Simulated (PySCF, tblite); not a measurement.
# C6H10ClFGe: geometry, infrared bands and NMR shifts

Aim: predict the infrared bands and NMR shifts of C6H10ClFGe (`C=C1C[C@@H](CCl)[C@H]1[GeH2][F]`).

Programs: tblite 0.8.0 and PySCF 2.14.0, with density-fitted response routines of our own. Each step states its level of theory. These are calculated values for one molecule in the gas phase, unless marked as measured. Atoms are numbered from 0 throughout.

### 1 Starting geometry

19 atoms, charge 0, multiplicity 1; geometry from: force field or distance geometry start.

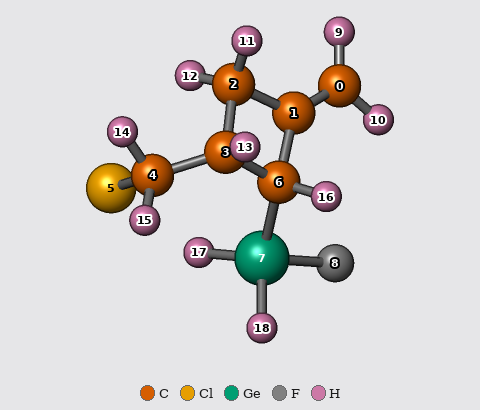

The starting geometry (carbon orange, chlorine amber, germanium teal, fluorine grey, hydrogen pink), atoms numbered.

### 2 Relaxing the molecule with GFN2-xTB

What the job is given:

```
{"job": {"kind": "relax", "xc": "GFN2-xTB", "basis": "xTB"}, "charge": 0, "multiplicity": 1}
C      1.524200     1.943000    -0.814000
C      0.568400     1.177700    -0.291200
C     -0.921400     1.158700    -0.392200
C     -0.988200     0.093000     0.657100
C     -1.896600    -1.003900     0.266800
Cl    -1.510200    -1.856600    -1.226300
C      0.468000     0.004000     0.629600
Ge     1.416800    -1.575000     0.134300
F      3.111600    -1.094000    -0.094900
H      1.324000     2.767400    -1.472000
H      2.538700     1.718000    -0.553000
H     -1.407200     2.098000    -0.086000
H     -1.196200     0.767100    -1.381800
H     -1.358100     0.528700     1.631600
H     -2.908100    -0.519000     0.084100
H     -2.112200    -1.698800     1.131400
H      0.886200     0.337400     1.634100
H      1.013400    -2.250300    -1.180900
H      1.436900    -2.585900     1.316000
```

Started as:

```sh
OMP_NUM_THREADS=1 python probes_run.py task.json out
```

One launch serves the whole session: the jobs run in the order shown.

Log:

```text
step      E/eV     max force
  0    -792.73477    3.789
  1    -793.08691    1.313
  2    -793.15618    1.267
  3    -793.21913    0.643
  4    -793.28764    0.616
  5    -793.31898    0.558
  6    -793.35010    0.404
  7    -793.36856    0.349
  8    -793.38549    0.374
  9    -793.39975    0.393
 10    -793.41441    0.264
 11    -793.42761    0.254
 12    -793.43960    0.283
 13    -793.45033    0.277
 14    -793.45938    0.236
 15    -793.46576    0.203
 16    -793.47023    0.173
 17    -793.47418    0.165
 18    -793.47811    0.175
 19    -793.48224    0.156
 20    -793.48671    0.204
 21    -793.49130    0.184
 22    -793.49577    0.155
 23    -793.50019    0.196
 24    -793.50501    0.225
 25    -793.51088    0.192
 26    -793.51755    0.205
 27    -793.52420    0.198
 28    -793.53064    0.191
 29    -793.53709    0.203
 30    -793.54339    0.218
 31    -793.54930    0.218
 32    -793.55539    0.216
 33    -793.56251    0.221
 34    -793.57072    0.219
 35    -793.57914    0.207
 36    -793.58732    0.197
 37    -793.59606    0.199
 38    -793.60557    0.231
 39    -793.61369    0.211
 40    -793.61599    0.223
 41    -793.62066    0.122
 42    -793.62234    0.092
 43    -793.62489    0.097
 44    -793.62637    0.125
 45    -793.62830    0.130
 46    -793.62984    0.102
 47    -793.63131    0.075
 48    -793.63257    0.070
 49    -793.63378    0.081
 50    -793.63497    0.099
 51    -793.63621    0.086
 52    -793.63733    0.068
 53    -793.63820    0.072
 54    -793.63883    0.058
 55    -793.63930    0.054
 56    -793.63962    0.040
 57    -793.63982    0.026
 58    -793.63998    0.026
 59    -793.64016    0.035
 60    -793.64037    0.035
 61    -793.64055    0.029
 62    -793.64066    0.024
 63    -793.64072    0.023
 64    -793.64080    0.022
 65    -793.64089    0.022
 66    -793.64100    0.023
 67    -793.64109    0.021
 68    -793.64115    0.022
 69    -793.64120    0.022
 70    -793.64127    0.020
 71    -793.64136    0.023
 72    -793.64144    0.020
 73    -793.64151    0.019
 74    -793.64156    0.020
 75    -793.64162    0.020
 76    -793.64170    0.026
 77    -793.64181    0.025
 78    -793.64191    0.024
 79    -793.64198    0.019
 80    -793.64202    0.015
 81    -793.64205    0.014
 82    -793.64208    0.011
 83    -793.64211    0.011
 84    -793.64213    0.015
 85    -793.64216    0.020
 86    -793.64219    0.017
 87    -793.64222    0.013
 88    -793.64225    0.013
 89    -793.64227    0.014
 90    -793.64229    0.015
 91    -793.64231    0.010
```

The steps of the relaxation: (not every step is listed)

```csv
step,energy from step 0 (eV),largest force (eV/Å)
0,0.0000,3.7895
1,-0.3521,1.3127
2,-0.4214,1.2672
3,-0.4844,0.6435
4,-0.5529,0.6160
5,-0.5842,0.5576
6,-0.6153,0.4036
7,-0.6338,0.3488
8,-0.6507,0.3745
15,-0.7310,0.2027
22,-0.7610,0.1554
29,-0.8023,0.2031
36,-0.8525,0.1970
43,-0.8901,0.0969
50,-0.9002,0.0988
57,-0.9050,0.0257
64,-0.9060,0.0222
71,-0.9066,0.0227
78,-0.9071,0.0241
85,-0.9074,0.0195
86,-0.9074,0.0168
87,-0.9074,0.0128
88,-0.9075,0.0127
89,-0.9075,0.0136
90,-0.9075,0.0146
91,-0.9075,0.0095
```

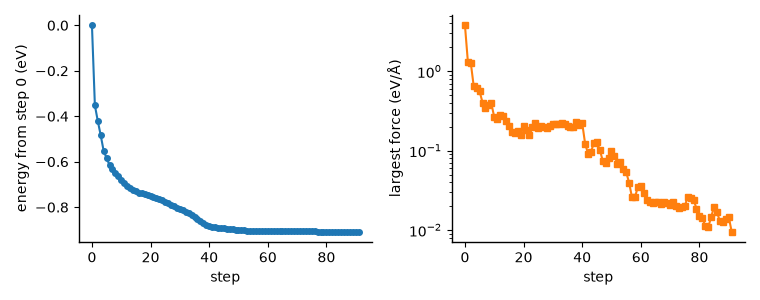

Energy and force, step by step.

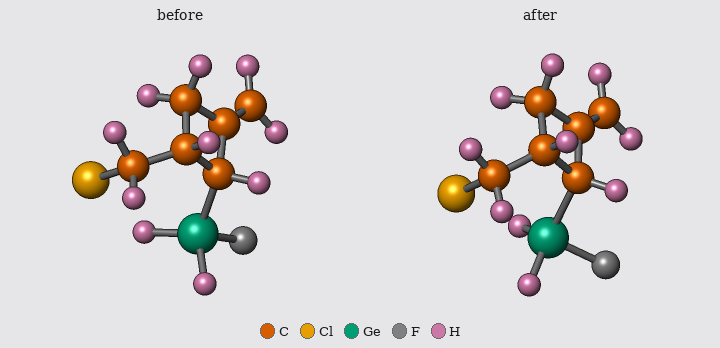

The geometry before (left) and after (right).

Close pairs (by a distance rule), those that changed most:

```csv
bond,before (Å),after (Å),change (Å)
C6–Ge7,1.908,2.000,+0.092
C3–C6,1.459,1.541,+0.082
C4–H14,1.137,1.090,-0.046
C6–H16,1.138,1.092,-0.046
Ge7–H18,1.555,1.510,-0.045
C2–C3,1.497,1.540,+0.043
C4–H15,1.130,1.091,-0.039
C3–C4,1.477,1.514,+0.038
```

The final coordinates are the input of the step that follows.

### 3 Vibrational analysis with GFN2-xTB

What the job is given:

```
{"job": {"kind": "ir", "xc": "GFN2-xTB", "basis": "xTB"}, "charge": 0, "multiplicity": 1}
C      1.516695     1.884137    -0.873615
C      0.527150     1.198168    -0.341096
C     -0.970531     1.229552    -0.482408
C     -1.061886     0.230536     0.686464
C     -1.897039    -1.014407     0.473048
Cl    -1.347807    -1.895657    -0.966223
C      0.472728     0.088225     0.672433
Ge     1.306930    -1.605668     0.012948
F      2.956693    -1.416889     0.630515
H      1.343209     2.670482    -1.588967
H      2.539149     1.684132    -0.599414
H     -1.442977     2.197677    -0.321432
H     -1.320282     0.819654    -1.430027
H     -1.414997     0.704949     1.606636
H     -2.946957    -0.763411     0.321543
H     -1.796909    -1.698320     1.317291
H      0.960462     0.320022     1.621684
H      1.611837    -1.722986    -1.451911
H      0.954727    -2.900945     0.705070
```

Log:

```text
mode    cm-1     km/mol
  1      31.1      0.15
  2      88.0      2.91
  3     116.9      5.51
  4     128.3     10.92
  5     142.3      7.69
  6     152.6      6.15
  7     202.0      0.46
  8     280.8      1.46
  9     360.4      7.69
 10     385.8     19.69
 11     441.0     36.21
 12     452.6    177.41
 13     494.0     25.95
 14     580.9      2.64
 15     634.9      4.43
 16     689.1     10.04
 17     708.9      0.62
 18     722.2    220.67
 19     743.1     57.00
 20     748.2    138.96
 21     853.7     11.43
 22     882.3     23.87
 23     887.1      3.80
 24     933.4      0.68
 25     961.1      8.37
 26     975.5      6.63
 27    1033.5      1.76
 28    1078.5      2.94
 29    1111.8     17.85
 30    1122.2      7.19
 31    1155.6      3.95
 32    1180.2     17.41
 33    1196.0      7.80
 34    1222.7      0.71
 35    1244.9     10.58
 36    1248.0      8.36
 37    1305.7      8.93
 38    1397.4      1.24
 39    1428.0      3.83
 40    1448.0      5.50
 41    1770.0     40.12
 42    1885.3    292.06
 43    1987.4    395.65
 44    2931.8     12.78
 45    2944.4     33.51
 46    2966.6      9.61
 47    2984.7      5.79
 48    2985.8     32.22
 49    2999.4     30.38
 50    3095.0     11.51
 51    3124.3     30.50
```

Which atoms move in the most intense modes:

```csv
cm⁻¹,km/mol,atoms
441,36.2,"C1 13 %, C6 13 %"
453,177.4,"F8 70 %, Ge7 18 %"
722,220.7,"H17 50 %, H18 43 %"
743,57.0,"H17 16 %, H18 13 %, C4 13 %, C6 13 %"
748,139.0,"H17 35 %, H18 34 %"
1770,40.1,"C1 60 %, C0 35 %"
1885,292.1,"H18 84 %, H17 15 %"
1987,395.6,"H17 83 %, H18 15 %"
```

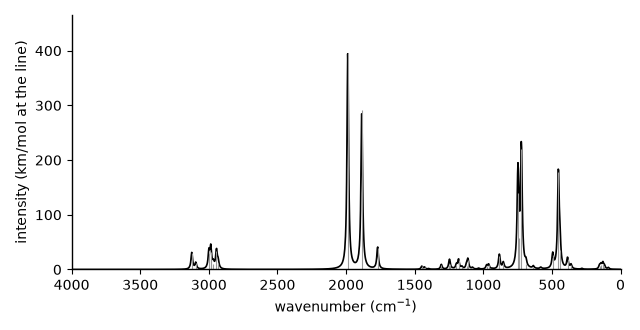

The infrared spectrum from these modes, unscaled. Lines are broadened to a width of 14 cm⁻¹ (Lorentzian).

### 4 Shielding tensors: PBE0/pcSseg-1

Same as in step 3 but for these lines:

```diff
@@ -1,2 +1,2 @@
-{"job": {"kind": "ir", "xc": "GFN2-xTB", "basis": "xTB"}, "charge": 0, "multiplicity": 1}
+{"job": {"kind": "nmr", "xc": "PBE0", "basis": "pcSseg-1"}, "charge": 0, "multiplicity": 1}
 C      1.516695     1.884137    -0.873615
```

Method: GIAO PBE0/pcSseg-1 NMR shielding, non-relativistic, gas phase.

Log:

```text
coarse grid: 74832 points
cycle   1  E = -2870.4834069178  dE =  4.754e-01  |g| = 1.101e+00  |ddm| = 4.160e+00
cycle   2  E = -2870.3100519993  dE =  1.734e-01  |g| = 1.510e+00  |ddm| = 1.765e+00
cycle   3  E = -2870.6125904638  dE = -3.025e-01  |g| = 2.310e-01  |ddm| = 1.215e+00
cycle   4  E = -2870.6201412373  dE = -7.551e-03  |g| = 7.014e-02  |ddm| = 2.050e-01
cycle   5  E = -2870.6207900291  dE = -6.488e-04  |g| = 1.567e-02  |ddm| = 6.786e-02
cycle   6  E = -2870.6208389384  dE = -4.891e-05  |g| = 6.868e-03  |ddm| = 2.089e-02
cycle   7  E = -2870.6208501497  dE = -1.121e-05  |g| = 1.382e-03  |ddm| = 6.940e-03
cycle   8  E = -2870.6208505981  dE = -4.484e-07  |g| = 3.558e-04  |ddm| = 1.581e-03
final grid: 157360 points
cycle   9  E = -2870.6207788598  dE = -8.181e-08  |g| = 4.710e-04  |ddm| = 2.801e-03
cycle  10  E = -2870.6207788106  dE =  4.917e-08  |g| = 6.581e-04  |ddm| = 1.167e-03
cycle  11  E = -2870.6207789105  dE = -9.985e-08  |g| = 8.017e-05  |ddm| = 6.279e-04
cycle  12  E = -2870.6207789120  dE = -1.483e-09  |g| = 1.271e-05  |ddm| = 8.495e-05
cycle  13  E = -2870.6207789120  dE = -3.593e-11  |g| = 5.389e-06  |ddm| = 1.850e-05
converged SCF energy = -2870.6207789120

GIAO shielding tensors (ppm)
atom      isotropic    diamagn.    paramagn.     s11        s22        s33       span
  0 C       72.520     252.258    -179.738    -38.444     94.176    161.828    200.272
  1 C       33.950     261.901    -227.951    -78.721     29.884    150.687    229.408
  2 C      152.888     247.813     -94.925    134.256    154.075    170.333     36.078
  3 C      151.961     249.459     -97.498    132.900    154.923    168.061     35.161
  4 C      128.517     246.598    -118.082     89.285    137.676    158.588     69.303
  5 Cl     895.574    1147.649    -252.075    798.218    868.925   1019.579    221.362
  6 C      144.025     249.361    -105.335    132.588    147.881    151.606     19.019
  7 Ge    1348.370    2752.913   -1404.543   1254.726   1371.871   1418.513    163.787
  8 F      381.563     476.147     -94.584    350.653    381.764    412.271     61.618
  9 H       26.418      29.529      -3.111     22.812     25.291     31.151      8.338
 10 H       26.137      30.745      -4.609     22.154     24.784     31.473      9.319
 11 H       28.917      29.891      -0.974     24.780     26.415     35.558     10.778
 12 H       28.757      29.729      -0.973     24.643     29.227     32.400      7.757
 13 H       28.754      31.094      -2.340     24.508     26.878     34.876     10.368
 14 H       27.937      28.270      -0.333     21.347     26.679     35.786     14.440
 15 H       27.998      29.140      -1.142     22.392     26.474     35.128     12.735
 16 H       28.307      32.141      -3.834     24.396     27.477     33.049      8.653
 17 H       26.242      28.171      -1.929     18.548     24.271     35.908     17.360
 18 H       26.037      28.171      -2.134     17.590     23.850     36.670     19.081
```

It took 59 s on 1 thread of Arm Neoverse V2, shared host; peak memory 1 GiB.

The references, computed at this level on geometries of the same kind, shield at (ppm): 1H TMS 31.72, 13C TMS 186.9, 19F CFCl3 170.9, 73Ge GeMe4 1331, 35Cl HCl 950. Their shielding less the atom's gives the shift. The references are single molecules in the gas phase, so shifts against H2O, NH3, PH3, H3PO4 or CFCl3 are not on the usual liquid scales and can be off by tens of ppm.

```csv
atoms,environment,σ (ppm),δ (ppm)
C1,fully substituted alkene carbon,33.9,153.0
C0,terminal =CH2 carbon,72.5,114.4
C4,sp3 CH2 bonded to Cl,128.5,58.4
C6,allylic sp3 CH bonded to Ge,144.0,42.9
C3,sp3 CH in a ring,152.0,35.0
C2,allylic sp3 CH2,152.9,34.0
H18,"hydrogen on a germanium bonded to C, F",26.04,5.68
H10,hydrogen on a terminal =CH2 carbon,26.14,5.58
H17,"hydrogen on a germanium bonded to C, F",26.24,5.47
H9,hydrogen on a terminal =CH2 carbon,26.42,5.30
H14,hydrogen on an sp3 CH2 bonded to Cl,27.94,3.78
H15,hydrogen on an sp3 CH2 bonded to Cl,28.00,3.72
H16,hydrogen on an allylic sp3 CH bonded to Ge,28.31,3.41
H13,hydrogen on an sp3 CH in a ring,28.75,2.96
H12,hydrogen on an allylic sp3 CH2,28.76,2.96
H11,hydrogen on an allylic sp3 CH2,28.92,2.80
Cl5,chlorine bonded to C,896,54
Ge7,"germanium bonded to C, F, 2 H",1348,-17
F8,fluorine bonded to Ge,381.6,-210.6
```

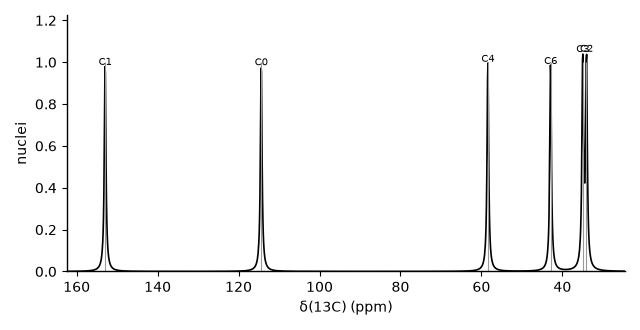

13C lines at the computed shifts, without couplings. Lines are broadened to a width of 0.48 ppm (Lorentzian).

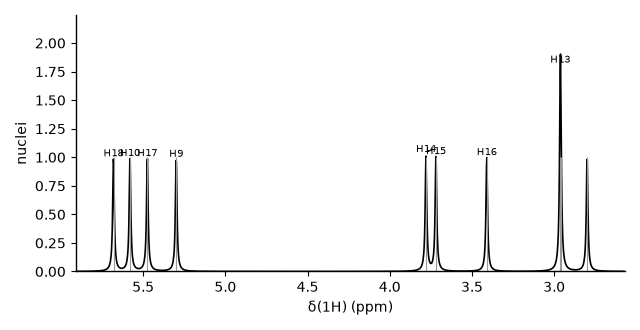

1H lines at the computed shifts, without couplings. Lines are broadened to a width of 0.01 ppm (Lorentzian).

The run also stored atomic charges by several schemes (e):

```csv
atoms,Mulliken,IAO,Hirshfeld,ESP fit
C0,-0.04,-0.35,-0.12,-0.63
C1,-0.31,0.03,0.00,0.18
C2,-0.03,-0.29,-0.08,-0.21
C3,-0.27,-0.11,-0.03,0.10
C4,-0.11,-0.25,-0.03,-0.46
Cl5,-0.13,-0.05,0.03,-0.08
C6,-0.44,-0.37,-0.11,-0.26
Ge7,0.75,0.89,0.37,0.58
F8,-0.53,-0.57,-0.29,-0.40
```

ESP fit charges:

C0 -0.63; C1 0.18; C2 -0.21; C3 0.10; C4 -0.46; Cl5 -0.08; C6 -0.26; Ge7 0.58; F8 -0.40; H9 0.22; H10 0.24; H11 0.10; H12 0.11; H13 0.08; H14 0.23; H15 0.21; H16 0.14; H17 -0.06; H18 -0.09

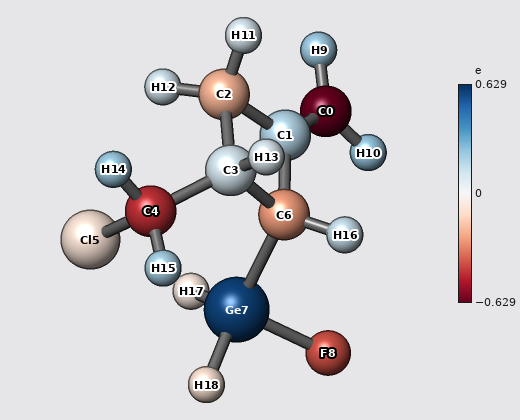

ESP fit charges, as colours on the atoms.

Mayer bond orders: C0–C1 2.03, C1–C2 1.02, C2–C3 1.00, C3–C4 1.03, C4–Cl5 0.94, C3–C6 0.94, C6–Ge7 0.83, Ge7–F8 0.74, C6–C1 0.94.

Ring of atoms C1, C2, C3, C6: NICS(0) 1.2, NICS(1) -1.6, NICS(1)zz 1.6 ppm (means of both faces).

### 5 Summary of results

| quantity | value |
| --- | --- |
| strongest single infrared mode (GFN2-xTB) | 1987 cm⁻¹, 396 km/mol |
| zero-point energy (GFN2-xTB) | 86.4 kcal/mol |
| 13C shifts against TMS (PBE0/pcSseg-1) | 153.0, 114.4, 58.4, 42.9, 35.0, 34.0 ppm |
| 1H shifts against TMS (PBE0/pcSseg-1) | 5.68, 5.58, 5.47, 5.30, 3.78, 3.72, 3.41, 2.96, 2.96, 2.80 ppm |
| 35Cl shifts against HCl (PBE0/pcSseg-1) | 54 ppm |
| 73Ge shifts against GeMe4 (PBE0/pcSseg-1) | -17 ppm |
| 19F shifts against CFCl3 (PBE0/pcSseg-1) | -210.6 ppm |

In words: The optimisation took 91 steps and gained 0.908 eV; among the close pairs (by a distance rule), C6–Ge7 changed most, from 1.908 to 2.000 Å. No mode is imaginary among the 51: a minimum at this level. The strongest single mode, at 1987 cm⁻¹, moves mainly H17. GFN2-xTB is a fitted tight-binding method: band positions and strengths are rough. Its intensities can rank the bands wrongly. The most deshielded carbon is C1 (fully substituted alkene carbon), at 153.0 ppm: an sp2 carbon of a C=C bond. Spin-orbit coupling is left out, which matters for shieldings and couplings at and beside the heavy atoms.
